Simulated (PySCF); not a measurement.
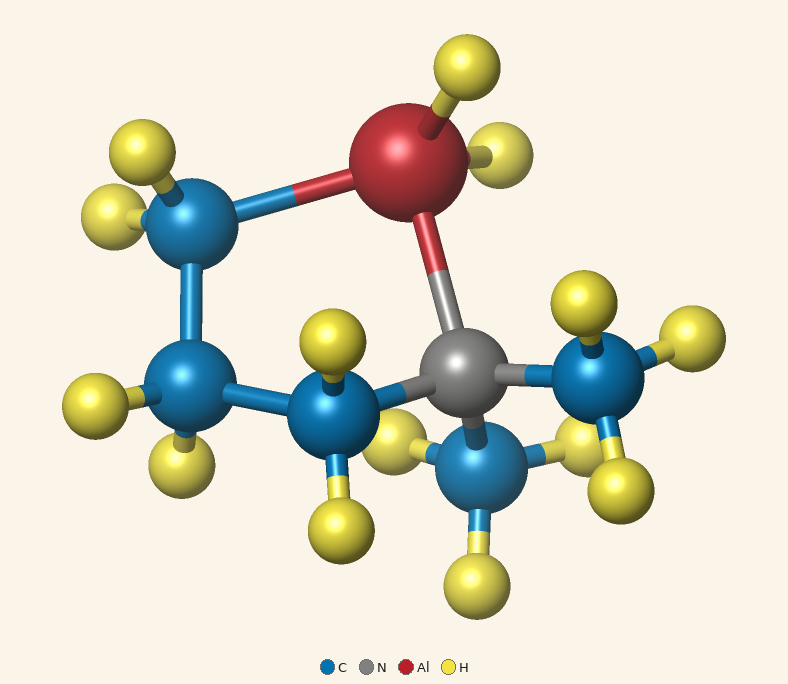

Ball-and-stick drawing of a structure.

Computed geometry: GFN2-xTB optimisation. No frequency run is at hand to confirm it as a minimum.

**Which formula does it have?**

C5H14AlN, 21 atoms: 5 carbon, 14 hydrogen, 1 aluminium and 1 nitrogen.

**Give the symmetry (Schoenflies symbol).**

C1.

**Write the SMILES.**

C[N+]1(C)CC[CH2][AlH2-]1

The parts below concern this one geometry. Atoms keep their numbers from picture to picture.

Shape

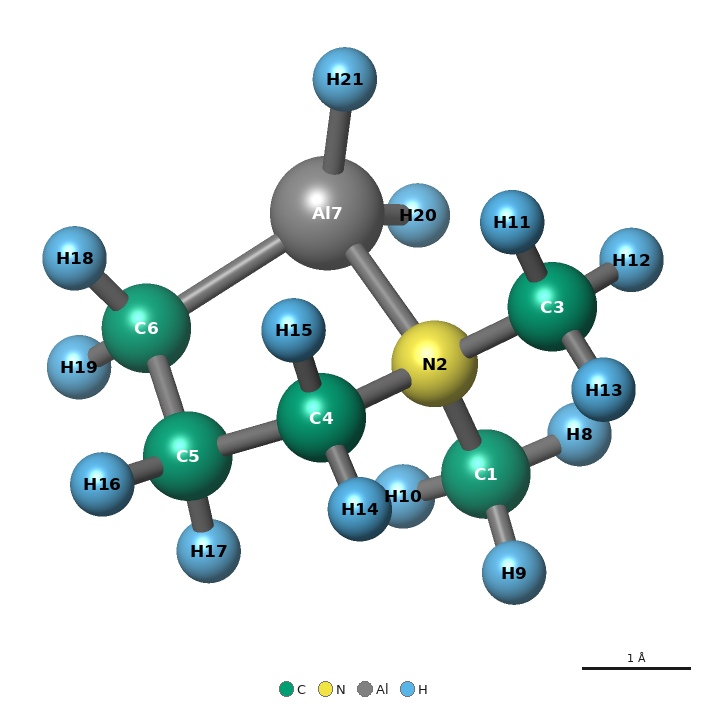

Numbered structure. No frequency run is at hand to confirm it as a minimum.

Give the bond lengths. Leave out bonds to hydrogen.

```tsv
bond	length (Å)
C1–N2	1.453
N2–C3	1.453
N2–C4	1.463
N2–Al7	2.063
C4–C5	1.527
C5–C6	1.542
C6–Al7	2.024
```

Quadrupole coupling

No frequency run is at hand to confirm it as a minimum. Electric field gradients from the ground-state density, PBE0/pcSseg-1 (PySCF 2.14.0), non-relativistic apart from any core potentials.

Give the largest field-gradient component, the quadrupole coupling constant and the asymmetry for 14N at N2 (Q = 20.44 mb), 27Al at Al7 (Q = 146.6 mb), 2H at H8 (Q = 2.86 mb), 2H at H9 (Q = 2.86 mb), 2H at H10 (Q = 2.86 mb), 2H at H11 (Q = 2.86 mb).

```json
{"atom": "N2", "V_zz (a.u.)": "−0.847", "e²qQ/h (MHz)": "−4.07", "η": "0.05"}
{"atom": "Al7", "V_zz (a.u.)": "0.879", "e²qQ/h (MHz)": "30.3", "η": "0.11"}
{"atom": "H8", "V_zz (a.u.)": "0.303", "e²qQ/h (MHz)": "0.204", "η": "0.08"}
{"atom": "H9", "V_zz (a.u.)": "0.296", "e²qQ/h (MHz)": "0.199", "η": "0.07"}
{"atom": "H10", "V_zz (a.u.)": "0.299", "e²qQ/h (MHz)": "0.201", "η": "0.08"}
{"atom": "H11", "V_zz (a.u.)": "0.302", "e²qQ/h (MHz)": "0.203", "η": "0.07"}
```

NMR shielding

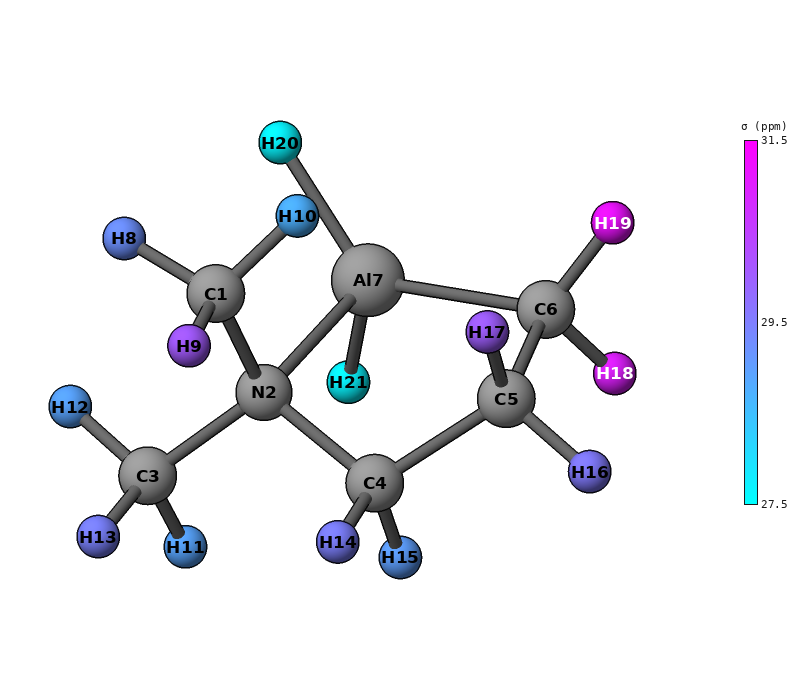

Atoms are coloured by their isotropic NMR shieldings (H only, the others grey). No frequency run is at hand to confirm it as a minimum. Level of theory: GIAO PBE0/pcSseg-1 NMR shielding, non-relativistic, gas phase (PySCF 2.14.0).

**Which H atom is the most shielded (lowest chemical shift)?**

H19 (31.20 ppm).

**Which H atom is the least shielded (highest chemical shift)?**

H20 (27.65 ppm).

**How wide is the range of H shifts?**

3.55 ppm.

List the isotropic NMR shieldings of the H atoms.

```json
{"atom": "H8", "σ (ppm)": "29.23"}
{"atom": "H9", "σ (ppm)": "30.08"}
{"atom": "H10", "σ (ppm)": "28.73"}
{"atom": "H11", "σ (ppm)": "28.90"}
{"atom": "H12", "σ (ppm)": "28.91"}
{"atom": "H13", "σ (ppm)": "29.44"}
{"atom": "H14", "σ (ppm)": "29.47"}
{"atom": "H15", "σ (ppm)": "28.99"}
{"atom": "H16", "σ (ppm)": "29.55"}
{"atom": "H17", "σ (ppm)": "30.01"}
{"atom": "H18", "σ (ppm)": "30.99"}
{"atom": "H19", "σ (ppm)": "31.20"}
{"atom": "H20", "σ (ppm)": "27.65"}
{"atom": "H21", "σ (ppm)": "27.66"}
```

Ring current

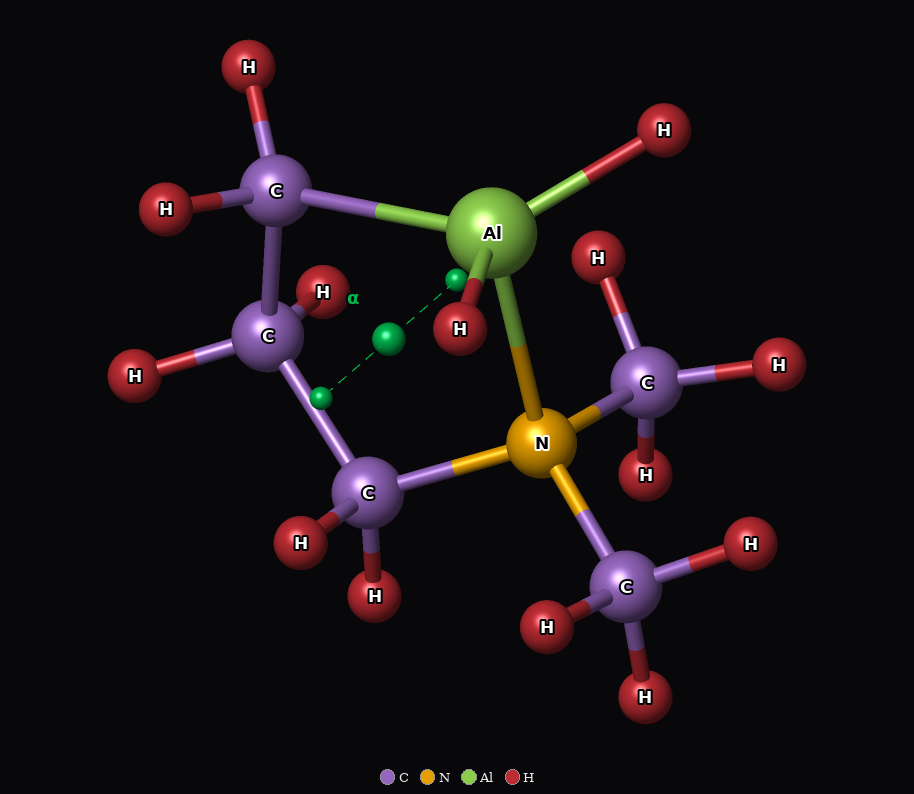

The small points mark where nucleus-independent chemical shifts (NICS) were computed: at the centre of each lettered ring and 1 Å above and below it. No frequency run is at hand to confirm it as a minimum. Properties computed with GIAO PBE0/pcSseg-1 NMR shielding, non-relativistic, gas phase (PySCF 2.14.0).

Give NICS(0), NICS(1) and the out-of-plane component NICS(1)zz for each ring (means of the two sides).

```
ring  members  NICS(0)  NICS(1)  NICS(1)zz
   α    C3AlN     −5.0     −3.3       −1.7
```

Values in ppm.

**What do the values say about the ring currents?**

Ring α: weak, as in a non-aromatic ring. NICS is one index among several.

The geometry is semi-empirical. Around Al such bond lengths and angles can be off by a tenth of an ångström or more and by several degrees, and values that hang on the shape move with them.

Run time: the PBE0/pcSseg-1 NMR shielding run behind this (21 atoms in its input) took 30 s of wall time on one thread (processor not recorded).
